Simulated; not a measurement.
**C2H6AlBO: density, localisation and related maps**

Input

```
crystal:
  periodic: [false, false, false]
  atoms:
    - { symbol: C, position_ang: [-1.0595, 0.6307, 0.765] }
    - { symbol: C, position_ang: [-0.0495, 0.0688, 0.2076] }
    - { symbol: Al, position_ang: [1.1018, -1.0585, 1.3065] }
    - { symbol: B, position_ang: [0.3765, 0.2446, -1.3195] }
    - { symbol: O, position_ang: [-0.5253, 1.053, -2.2082] }
    - { symbol: H, position_ang: [-1.3357, 0.5694, 1.8065] }
    - { symbol: H, position_ang: [-1.7417, 1.3031, 0.1635] }
    - { symbol: H, position_ang: [2.4387, -1.7606, 0.6558] }
    - { symbol: H, position_ang: [0.8238, -1.2371, 2.9159] }
    - { symbol: H, position_ang: [1.2537, -0.3081, -1.7411] }
    - { symbol: H, position_ang: [-1.2174, 0.4377, -2.5313] }
magnetization:
  spin_polarized: true
basis:
  gaussian: { orbitals: "6-31G" }
hamiltonian:
  xc: { name: BHLYP }
  dispersion: d4
relax:
  f_tol: 0.02
  max_steps: 50
output:
  orbitals: {}
```

Command:

```sh
dft run input.yaml --threads 1 --pin off --max-ram 2048MiB --backend cpu --events-out ev --progress --plain --runs-dir out
```

The fields are those of the run's last geometry, not of the input's.

All numbers below come from UKS BHLYP-D4/6-31G.

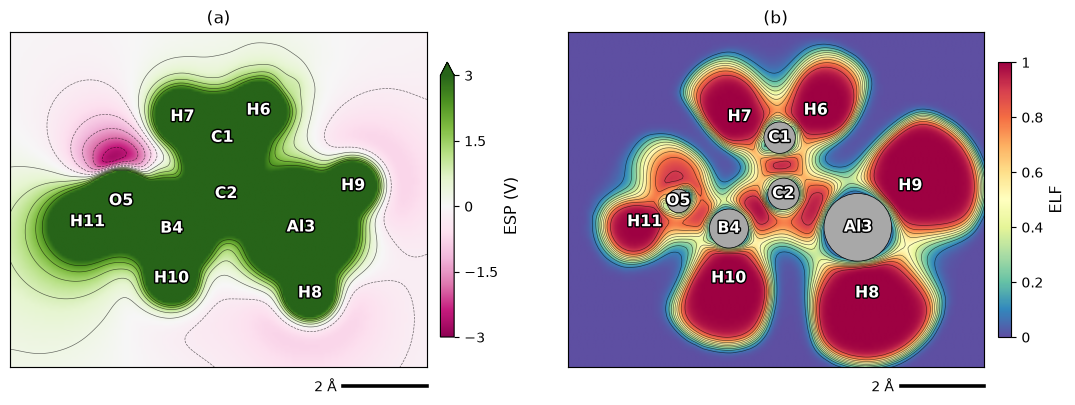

Figure 1. (a) molecular electrostatic potential; (b) ELF on the molecular plane. Grey discs cover the atomic cores in the ELF map.

Question: Read the bonding off the picture.

Answer:
- The plane passes through C, Al, B, O and H nuclei.
- C–C (1.35 Å): the ELF peaks at about 0.95 between the atoms; localised, covalent bonding.
- B–O (1.38 Å): the ELF peaks at about 0.90 between the atoms (a short, strongly polar bond).
- C–B (1.55 Å): the ELF peaks at about 1 between the atoms, as expected for a covalent bond.
- C–Al (1.95 Å): the ELF peaks at about 0.95 between the atoms (a shared but strongly polarised pair).
- O–H (0.96 Å): the ELF climbs to about 1 towards the hydrogen, as it does in any bond to H: an ordinary covalent bond to hydrogen.
- The ELF also peaks beside O5, away from the bonds: lone-pair regions.
- In this plane, outside the dense part of the molecule, the potential is most negative (−2.6 V) near O5.

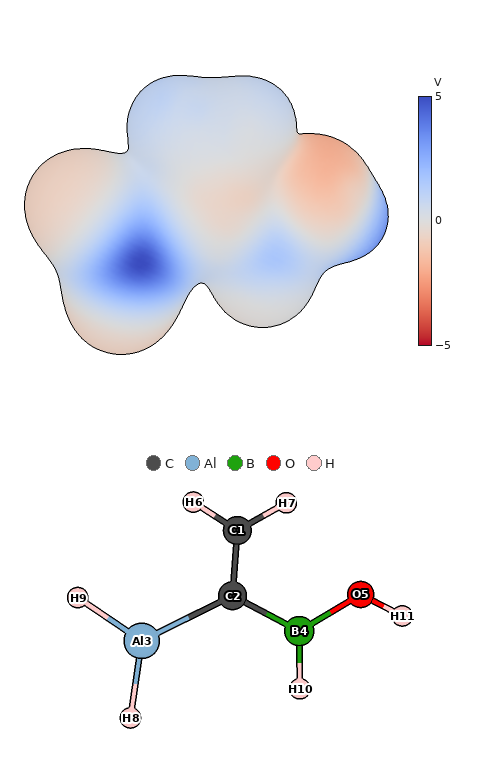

Figure 2. The electrostatic potential painted on the density surface at 0.004 e/bohr³, seen at a tilt; the colour scale runs from red (negative) to blue (positive). The bare structure is drawn below in the same view.

Question: Describe the electrostatic potential map.

Answer: The most negative region (about −1.9 V, or −44 kcal/mol for a unit charge) lies over O5, the most positive (about +4.8 V, or +111 kcal/mol for a unit charge) over Al3. O5 is a likely acceptor of a hydrogen bond.

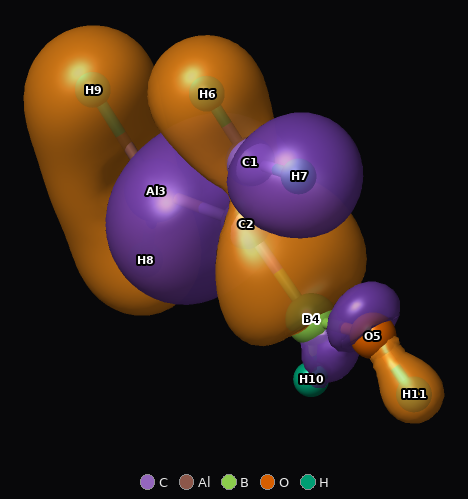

Figure 3. The HOMO at ±0.08 Å⁻³ᐟ² (orange and purple are the two phases), seen at an oblique angle.

Question: Where does this orbital lie, and at what energy?

Answer: Its weight (Hirshfeld) is mainly on C2 (about 40 %), Al3 (about 20 %), B4 (about 10 %), C1 (about 10 %) and H9 (about 5 %); it is symmetric in the molecular plane (an in-plane orbital: σ, lone-pair or in-plane π type). Its energy is −8.73 eV.

Time and hardware: the BHLYP-D4/6-31G relaxation behind this (11 atoms in its input) needed 94 s of wall time on one thread of Arm Neoverse V2, with a peak memory of 0.19 GiB. The host was shared with other jobs. The program was a development build.
